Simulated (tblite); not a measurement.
# Run report: C$_{6}$H$_{10}$GeS$_{2}$, geometry relaxation (part 1 of 2)

C$_{6}$H$_{10}$GeS$_{2}$, computed with GFN2-xTB geometry optimisation, gas phase (tblite 0.8.0).

It belongs to a series of runs on one base structure; here: H on C replaced by C(S)CH3.

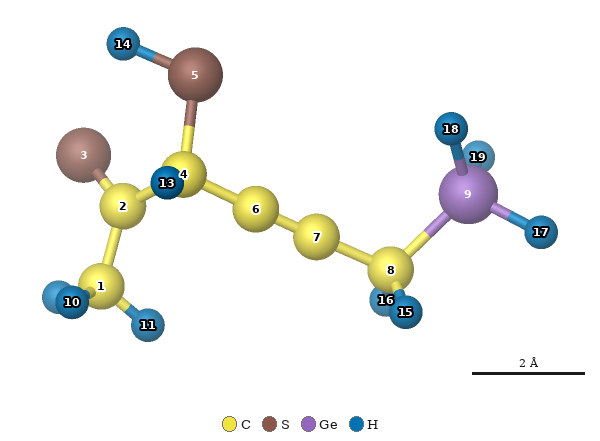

Fig. 1: The structure as given in the input (ball-and-stick view, seen at a tilt; atoms are numbered from 1 in the order of the input). Sticks mark near contacts. Bond lengths as drawn: C–C 1.22 to 1.48 Å, C–Ge 1.94 Å, C–H 1.10 to 1.13 Å, C–S 1.43 to 1.82 Å, Ge–H 1.54 to 1.56 Å and H–S 1.41 Å.

Key numbers

- outcome: converged
- total energy: −714.7055 eV
- hardware: 1 CPU thread, shared host
- wall time: 2.6 s
- peak memory: 0.18 GiB

Input
```
{"job": {"kind": "relax", "xc": "GFN2-xTB", "basis": "xTB"}, "charge": 0, "multiplicity": 1}
C     -2.978900    -0.601300    -0.552900
C     -2.337000     0.697700    -0.238100
S     -2.725000     1.858300    -0.976800
C     -1.299600     0.887900     0.794900
S     -0.710500     2.611000     0.818500
C     -0.116700     0.062900     0.539000
C      0.882700    -0.601000     0.303600
C      2.104200    -1.395900     0.046300
Ge     3.712800    -0.384900     0.415300
H     -3.680100    -0.920500     0.273000
H     -2.273400    -1.418600    -0.769200
H     -3.636300    -0.503200    -1.458800
H     -1.765100     0.635300     1.789800
H     -1.839900     3.435900     0.669800
H      2.114400    -2.305500     0.674600
H      2.064500    -1.751000    -0.993200
H      4.776000    -1.389700     0.917200
H      3.489600     0.655900     1.560800
H      4.208700     0.436100    -0.791100
```

The first line tells a small driver script what to run in tblite; the rest is the geometry in Å.

Launched with:
```bash
OMP_NUM_THREADS=1 python <driver script> task.json out
```

What the program printed
```
step      E/eV     max force
  0    -712.60546   15.219
  1    -713.46068    6.516
  2    -713.84877    4.176
  3    -713.93520    4.986
  4    -714.20222    0.770
  5    -714.24614    0.572
  6    -714.34763    0.675
  7    -714.37618    0.388
  8    -714.40628    0.347
  9    -714.42065    0.399
 10    -714.43900    0.386
 11    -714.45406    0.393
 12    -714.46706    0.266
 13    -714.47554    0.369
 14    -714.48254    0.307
 15    -714.48780    0.202
 16    -714.49253    0.155
 17    -714.49688    0.187
 18    -714.50002    0.189
 19    -714.50210    0.155
 20    -714.50356    0.137
 21    -714.50468    0.092
 22    -714.50575    0.091
 23    -714.50687    0.097
 24    -714.50814    0.115
 25    -714.50967    0.108
 26    -714.51139    0.124
 27    -714.51304    0.109
 28    -714.51446    0.083
 29    -714.51573    0.088
 30    -714.51716    0.113
 31    -714.51897    0.129
 32    -714.52108    0.127
 33    -714.52314    0.106
 34    -714.52497    0.102
 35    -714.52688    0.116
 36    -714.52930    0.146
 37    -714.53222    0.184
 38    -714.53259    0.344
 39    -714.53670    0.105
 40    -714.53803    0.075
 41    -714.54011    0.086
 42    -714.54125    0.108
 43    -714.54319    0.095
 44    -714.54436    0.086
 45    -714.54545    0.075
 46    -714.54671    0.097
 47    -714.54834    0.129
 48    -714.55032    0.136
 49    -714.55227    0.117
 50    -714.55441    0.110
 51    -714.55621    0.137
 52    -714.55926    0.132
 53    -714.56159    0.117
 54    -714.56378    0.125
 55    -714.56551    0.136
 56    -714.56752    0.107
 57    -714.56965    0.088
 58    -714.57072    0.089
 59    -714.57167    0.081
 60    -714.57272    0.078
 61    -714.57391    0.098
 62    -714.57506    0.086
 63    -714.57587    0.138
 64    -714.57667    0.063
 65    -714.57742    0.067
 66    -714.57883    0.090
 67    -714.57941    0.076
 68    -714.58047    0.073
 69    -714.58104    0.059
 70    -714.58155    0.070
 71    -714.58218    0.068
 72    -714.58332    0.060
 73    -714.58411    0.082
 74    -714.58556    0.115
 75    -714.58739    0.120
 76    -714.56656    0.838
 77    -714.58954    0.095
 78    -714.59047    0.068
 79    -714.59213    0.090
 80    -714.59269    0.071
 81    -714.59492    0.067
 82    -714.59670    0.054
 83    -714.59771    0.052
 84    -714.59873    0.055
 85    -714.59930    0.066
 86    -714.59967    0.064
 87    -714.60004    0.058
 88    -714.60035    0.049
 89    -714.60078    0.045
 90    -714.60122    0.047
 91    -714.60176    0.042
 92    -714.60204    0.037
 93    -714.60247    0.038
 94    -714.60278    0.044
 95    -714.60311    0.044
 96    -714.60349    0.044
 97    -714.60388    0.039
 98    -714.60420    0.035
 99    -714.60445    0.032
100    -714.60469    0.043
101    -714.60499    0.042
102    -714.60537    0.054
103    -714.60578    0.070
104    -714.60633    0.078
105    -714.60723    0.134
106    -714.60832    0.313
107    -714.61034    0.153
108    -714.61358    0.434
109    -714.61589    0.223
110    -714.61765    0.125
111    -714.61877    0.128
112    -714.62025    0.089
113    -714.62140    0.080
114    -714.62272    0.106
115    -714.62388    0.073
116    -714.62505    0.102
117    -714.62621    0.101
118    -714.62685    0.078
119    -714.62734    0.056
120    -714.62764    0.065
121    -714.62796    0.040
122    -714.62825    0.036
123    -714.62848    0.044
124    -714.62865    0.039
125    -714.62887    0.040
126    -714.62918    0.047
127    -714.62966    0.052
128    -714.62995    0.045
129    -714.63026    0.041
130    -714.63053    0.040
131    -714.63079    0.041
132    -714.63102    0.042
133    -714.63122    0.046
134    -714.63145    0.046
135    -714.63169    0.035
136    -714.63189    0.027
137    -714.63203    0.026
138    -714.63217    0.023
139    -714.63230    0.030
140    -714.63248    0.035
141    -714.63273    0.035
142    -714.63303    0.036
143    -714.63329    0.036
144    -714.63344    0.061
145    -714.63370    0.035
146    -714.63393    0.030
147    -714.63448    0.039
148    -714.63469    0.033
149    -714.63502    0.041
150    -714.63537    0.041
151    -714.63546    0.064
152    -714.63585    0.036
153    -714.63606    0.038
154    -714.63628    0.038
155    -714.63644    0.033
156    -714.63662    0.025
157    -714.63676    0.020
158    -714.63683    0.022
159    -714.63688    0.016
160    -714.63694    0.015
161    -714.63704    0.018
162    -714.63712    0.023
163    -714.63722    0.023
164    -714.63729    0.015
165    -714.63734    0.011
166    -714.63737    0.012
167    -714.63739    0.012
168    -714.63742    0.011
169    -714.63746    0.010
170    -714.63750    0.015
171    -714.63756    0.021
172    -714.63763    0.026
173    -714.63776    0.029
174    -714.63797    0.033
175    -714.63826    0.037
176    -714.63854    0.036
177    -714.63876    0.038
178    -714.63859    0.097
179    -714.63910    0.042
180    -714.63930    0.033
181    -714.63990    0.053
182    -714.64046    0.071
183    -714.64112    0.085
184    -714.64208    0.099
185    -714.64319    0.088
186    -714.64491    0.102
187    -714.64556    0.122
188    -714.64696    0.130
189    -714.64842    0.122
190    -714.64933    0.114
191    -714.65028    0.110
192    -714.65129    0.112
193    -714.65187    0.166
194    -714.65314    0.118
195    -714.65401    0.102
196    -714.65514    0.103
197    -714.65601    0.110
198    -714.65773    0.113
199    -714.65980    0.137
200    -714.66269    0.143
201    -714.65898    0.362
202    -714.66675    0.114
203    -714.66860    0.116
204    -714.67238    0.209
205    -714.67435    0.115
206    -714.67761    0.099
207    -714.68039    0.110
208    -714.68191    0.118
209    -714.68303    0.143
210    -714.68489    0.113
211    -714.68691    0.089
212    -714.68940    0.102
213    -714.69153    0.172
214    -714.69298    0.163
215    -714.69374    0.178
216    -714.69531    0.143
217    -714.69677    0.074
218    -714.69907    0.116
219    -714.70059    0.125
220    -714.70137    0.067
221    -714.70197    0.081
222    -714.70236    0.052
223    -714.70271    0.032
224    -714.70287    0.026
225    -714.70295    0.029
226    -714.70304    0.028
227    -714.70312    0.018
228    -714.70322    0.020
229    -714.70328    0.018
230    -714.70337    0.019
231    -714.70348    0.023
232    -714.70363    0.026
233    -714.70380    0.029
234    -714.70397    0.032
235    -714.70416    0.034
236    -714.70438    0.034
237    -714.70464    0.034
238    -714.70489    0.025
239    -714.70509    0.031
240    -714.70521    0.036
241    -714.70531    0.028
242    -714.70538    0.018
243    -714.70543    0.012
244    -714.70545    0.011
245    -714.70547    0.008
```

Trajectory as extended XYZ (Å, eV, eV/Å), 12 of the 246 frames kept, from step=0 to step=245
```
19
Properties=species:S:1:pos:R:3:forces:R:3 step=0 energy=-712.60546
C    -2.9789   -0.6013   -0.5529   -1.1450  -1.6130   0.1090
C    -2.3370    0.6977   -0.2381    2.9550 -10.0160   5.5070
S    -2.7250    1.8583   -0.9768   -4.8970  11.6770  -8.4430
C    -1.2996    0.8879    0.7949    0.6020  -1.2600   1.5940
S    -0.7105    2.6110    0.8185    0.3610   1.3020   0.5080
C    -0.1167    0.0629    0.5390    1.4430  -1.0980  -0.1040
C     0.8827   -0.6010    0.3036   -0.9780   0.5740   0.2830
C     2.1042   -1.3959    0.0463   -1.6490  -0.1250  -0.0340
Ge    3.7128   -0.3849    0.4153    1.0230   0.9950   0.6060
H    -3.6801   -0.9205    0.2730    0.8670   0.1740  -0.5840
H    -2.2734   -1.4186   -0.7692   -0.1270   0.2850   0.3790
H    -3.6363   -0.5032   -1.4588    0.6580   0.1290   0.7520
H    -1.7651    0.6353    1.7898    0.5800   0.1120  -0.4380
H    -1.8399    3.4359    0.6698    0.7560  -1.0640   0.2800
H     2.1144   -2.3055    0.6746   -0.2060   0.3710  -0.0640
H     2.0645   -1.7510   -0.9932    0.0690   0.1450   0.1180
H     4.7760   -1.3897    0.9172   -0.2780   0.4490  -0.3120
H     3.4896    0.6559    1.5608    0.0900  -0.6130  -0.5860
H     4.2087    0.4361   -0.7911   -0.1240  -0.4240   0.4290
19
Properties=species:S:1:pos:R:3:forces:R:3 step=22 energy=-714.50575
C    -2.9321   -0.5867   -0.5250    0.0090  -0.0480   0.0100
C    -2.3604    0.7753   -0.3384    0.0220  -0.0290   0.0200
S    -2.9002    2.0426   -1.1895   -0.0500   0.0460  -0.0600
C    -1.3107    0.8713    0.7364    0.0470   0.0480   0.0470
S    -0.6155    2.5693    0.9939   -0.0280  -0.0140   0.0650
C    -0.1892   -0.0092    0.4820    0.0220   0.0400  -0.0380
C     0.8345   -0.6006    0.2720    0.0190  -0.0610  -0.0350
C     2.0258   -1.3798    0.0593    0.0440  -0.0040   0.0080
Ge    3.6932   -0.3551    0.4524    0.0010   0.0000  -0.0160
H    -3.5117   -0.8625    0.3579   -0.0200  -0.0040   0.0010
H    -2.1378   -1.3244   -0.6320    0.0290  -0.0190  -0.0260
H    -3.5850   -0.6136   -1.3938    0.0230   0.0090   0.0150
H    -1.7751    0.5818    1.6893   -0.0110   0.0200   0.0230
H    -1.7523    3.1909    0.6793    0.0170   0.0210  -0.0360
H     2.0017   -2.2627    0.7040   -0.0220   0.0000   0.0030
H     2.0643   -1.7207   -0.9791   -0.0200  -0.0090   0.0150
H     4.7773   -1.3142    0.8462   -0.0320   0.0120  -0.0200
H     3.4955    0.6195    1.5625   -0.0150  -0.0150   0.0100
H     4.1678    0.3883   -0.7545   -0.0340   0.0060   0.0130
19
Properties=species:S:1:pos:R:3:forces:R:3 step=45 energy=-714.54545
C    -2.8287   -0.5897   -0.5081   -0.0180   0.0020  -0.0190
C    -2.3271    0.7956   -0.2839   -0.0330  -0.0410   0.0120
S    -2.8845    2.0388   -1.1654    0.0210  -0.0050   0.0160
C    -1.2984    0.9098    0.8117   -0.0150  -0.0430  -0.0270
S    -0.7831    2.6297    1.2312    0.0170   0.0150   0.0310
C    -0.1390    0.1049    0.4770   -0.0220  -0.0370   0.0150
C     0.8087   -0.5890    0.2288    0.0090  -0.0010  -0.0130
C     1.9729   -1.4166    0.0442    0.0130   0.0150   0.0180
Ge    3.6187   -0.3665    0.4297    0.0000   0.0130   0.0000
H    -3.4200   -0.9089    0.3537    0.0630  -0.0210  -0.0310
H    -1.9924   -1.2810   -0.6229   -0.0610  -0.0010   0.0430
H    -3.4601   -0.6264   -1.3926    0.0140   0.0000   0.0040
H    -1.7241    0.4972    1.7376   -0.0530   0.0440  -0.0180
H    -1.5964    3.1727    0.3177    0.0520   0.0370  -0.0270
H     1.9084   -2.2592    0.7383    0.0320  -0.0170  -0.0100
H     2.0091   -1.8184   -0.9715   -0.0310   0.0450   0.0110
H     4.7694   -1.2875    0.7067   -0.0290   0.0230  -0.0240
H     3.3811    0.4987    1.6212    0.0440  -0.0170  -0.0030
H     3.9756    0.5051   -0.7304   -0.0040  -0.0120   0.0230
19
Properties=species:S:1:pos:R:3:forces:R:3 step=67 energy=-714.57941
C    -2.8269   -0.6172   -0.5204   -0.0130   0.0290   0.0090
C    -2.3543    0.7719   -0.2654    0.0650   0.0350  -0.0190
S    -2.8434    2.0152   -1.1862    0.0250  -0.0530   0.0210
C    -1.3761    0.8927    0.8761    0.0160   0.0190   0.0040
S    -0.8382    2.6139    1.2750   -0.0390  -0.0090  -0.0410
C    -0.2153    0.0665    0.6054   -0.0080  -0.0020  -0.0220
C     0.7650   -0.5766    0.3462   -0.0270   0.0020  -0.0130
C     1.9383   -1.3661    0.0774   -0.0120   0.0190  -0.0050
Ge    3.6016   -0.3347    0.4210    0.0350   0.0180   0.0240
H    -3.4169   -0.9701    0.3252   -0.0270  -0.0220   0.0300
H    -1.9770   -1.2907   -0.6304   -0.0010  -0.0030   0.0040
H    -3.4376   -0.6487   -1.4169   -0.0400  -0.0140  -0.0360
H    -1.8601    0.5367    1.7949    0.0020   0.0000  -0.0070
H    -1.1524    3.0923    0.0661    0.0300  -0.0050   0.0510
H     1.9276   -2.2615    0.7057   -0.0010   0.0260  -0.0030
H     1.9298   -1.6856   -0.9683   -0.0080  -0.0250   0.0070
H     4.7513   -1.2915    0.5070    0.0060   0.0310  -0.0040
H     3.5017    0.4324    1.6967    0.0120  -0.0350  -0.0070
H     3.8730    0.6305   -0.6864   -0.0150  -0.0110   0.0090
19
Properties=species:S:1:pos:R:3:forces:R:3 step=89 energy=-714.60078
C    -2.9036   -0.6427   -0.5041   -0.0070   0.0060   0.0090
C    -2.3576    0.7311   -0.3131    0.0310  -0.0140  -0.0160
S    -2.6756    1.9286   -1.3555    0.0160   0.0110   0.0050
C    -1.4379    0.8790    0.8735    0.0100   0.0200   0.0100
S    -0.9929    2.6155    1.2983    0.0120   0.0130  -0.0390
C    -0.2460    0.0929    0.6305   -0.0060  -0.0050  -0.0090
C     0.7503   -0.5240    0.3684    0.0040  -0.0280  -0.0010
C     1.9256   -1.3148    0.1118    0.0180  -0.0040  -0.0060
Ge    3.6039   -0.2911    0.4127   -0.0340  -0.0060  -0.0220
H    -3.4807   -0.9508    0.3684   -0.0130   0.0140   0.0020
H    -2.0817   -1.3522   -0.6163   -0.0240   0.0090  -0.0040
H    -3.5369   -0.6781   -1.3868    0.0070  -0.0110   0.0120
H    -1.9385    0.5153    1.7786   -0.0040  -0.0180  -0.0060
H    -0.5883    2.9520    0.0746   -0.0250  -0.0200   0.0310
H     1.9122   -2.1950    0.7611    0.0290   0.0140   0.0050
H     1.9079   -1.6646   -0.9245   -0.0030   0.0090   0.0040
H     4.7766   -1.2037    0.2206   -0.0220   0.0270   0.0100
H     3.6441    0.2788    1.7901    0.0080  -0.0120   0.0060
H     3.7092    0.8329   -0.5652    0.0050  -0.0070   0.0090
```

Hardware: one thread of Arm Neoverse V1. The machine was shared with other jobs.
